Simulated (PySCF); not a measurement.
**C$_{6}$H$_{13}$N (hexamethyleneimine): density, localisation and related maps**

Input

```
{"job": {"kind": "nmr", "xc": "PBE0", "basis": "pcSseg-1", "every": 1, "pop": false}, "charge": 0, "multiplicity": 1}
C      0.549858    -1.551905    -0.127055
C      1.469956    -0.356411     0.118545
C      1.086941     0.854841    -0.732765
C      0.024469     1.753152    -0.087891
N     -0.893366     1.032563     0.793920
C     -1.546859    -0.092855     0.119896
C     -0.835722    -1.396096     0.492420
H      1.011720    -2.449476     0.291933
H      0.451851    -1.707469    -1.204866
H      2.490875    -0.652557    -0.134869
H      1.445059    -0.082138     1.173061
H      0.731492     0.501490    -1.703291
H      1.970495     1.468398    -0.920961
H     -0.509291     2.290026    -0.890670
H      0.516482     2.502195     0.541135
H     -1.627129     1.710515     0.986281
H     -2.578753    -0.163769     0.476797
H     -1.578275     0.033734    -0.970955
H     -1.457351    -2.241810     0.188839
H     -0.744439    -1.413492     1.579503
```

Run with:

```sh
OMP_NUM_THREADS=1 python ens_run.py task.json out
```

Geometry: GFN2-xTB, coordinate held.

Level of theory: PBE0/pcSseg-1, SCF density, gas phase, non-relativistic in PySCF.

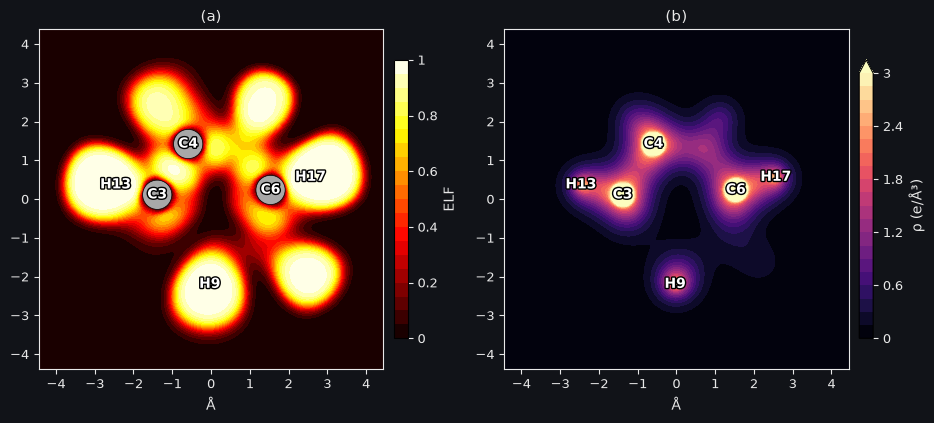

Figure 1. (a) ELF; (b) electron density on the plane of atoms C4, C3 and H13. Grey discs cover the atomic cores in the ELF map.

> What does the map show?

- The plane passes through C and H nuclei.
- C–C (1.53 Å): the density is about 1.6 e/Å³ at the midpoint; the ELF peaks at about 0.95 between the atoms; localised, covalent bonding.
- C–H (1.09 Å): ρ at the midpoint is about 2 e/Å³; the ELF climbs to about 1 towards the hydrogen, as it does in any bond to H: an ordinary covalent bond to hydrogen.

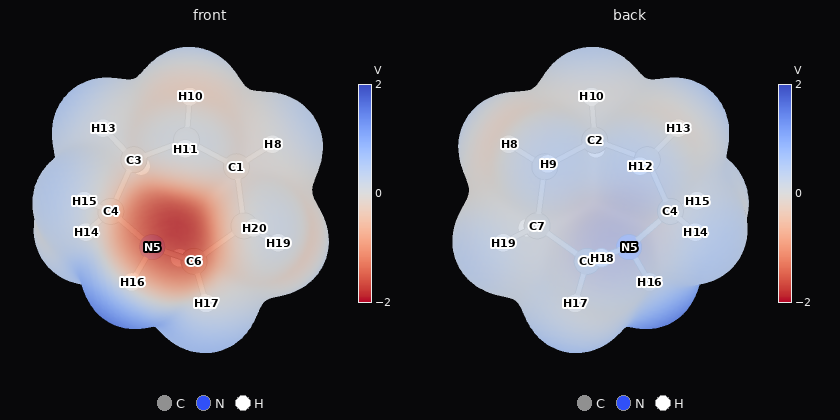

Figure 2. The molecular electrostatic potential painted on the density surface at 0.002 e/bohr³, seen from the front and from behind; the colour scale runs from red (negative) to blue (positive).

> Where is the surface potential most negative and most positive?

The most negative region (about −1.7 V) lies over N5, the most positive (about +1.3 V) over H16. N5 is a likely acceptor of a hydrogen bond.

Timing: the PBE0/pcSseg-1 NMR shielding run behind this (20 atoms in its input) needed 35 s on one thread of Arm Neoverse V1, with a peak memory of 0.83 GiB. The host was shared, so the time is rough.
